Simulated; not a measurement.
System: CH$_{5}$BNO (SMILES B[NH+]=CO) (charge +1).

Input

```
crystal:
  periodic: [false, false, false]
  atoms:
    - { symbol: B, position_ang: [-0.08083, 1.00087, -0.89468] }
    - { symbol: "N", position_ang: [0.48635, -0.25035, -0.41805] }
    - { symbol: C, position_ang: [0.16706, -0.90381, 0.67496] }
    - { symbol: O, position_ang: [0.66605, -1.98938, 1.07435] }
    - { symbol: H, position_ang: [0.33422, 1.43021, -1.89057] }
    - { symbol: H, position_ang: [-0.91716, 1.53718, -0.28469] }
    - { symbol: H, position_ang: [1.21356, -0.67758, -0.98647] }
    - { symbol: H, position_ang: [-0.60838, -0.50326, 1.33478] }
    - { symbol: H, position_ang: [1.36681, -2.39221, 0.51489] }
total_charge: 1
basis:
  gaussian: { orbitals: def2-SVP }
hamiltonian:
  xc: hf
relax:
  f_tol: 0.015
  max_steps: 40
output:
  orbitals: {}
```

Command:

```sh
dft run input.yaml --threads 1 --pin off --max-ram 2048MiB --backend cpu --events-out ev --progress --plain --runs-dir out
```

The fields are those of the relaxed geometry.

Computed with RHF/def2-SVP.

**What can the converged electron density and electron localisation function tell about the bonding?**

C–O (1.26 Å): the density is about 3 e/Å³ at the midpoint; the ELF peaks at about 0.90 between the atoms, as expected for a polar covalent bond.
C–N (1.30 Å): the density is about 2.7 e/Å³ at the midpoint; the ELF peaks at about 0.95 between the atoms, as expected for a covalent bond.
B–N (1.48 Å): ρ at the midpoint is about 1.7 e/Å³; the ELF peaks at about 0.95 between the atoms (a polar covalent bond).
O–H (0.96 Å): ρ at the midpoint is about 3.9 e/Å³; the ELF climbs to about 1 towards the hydrogen, as it does in any bond to H: a covalent bond by its length.

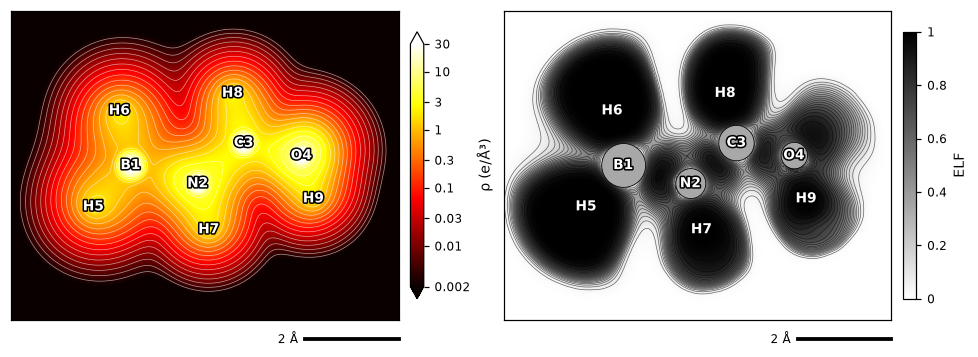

Computed electron density and electron localisation function on the molecular plane, in this order. Grey discs cover the atomic cores in the ELF map. 

Cost: the run behind this (9 atoms in its input) needed 18 s (wall time) on one thread (processor not recorded). The program was a development build.
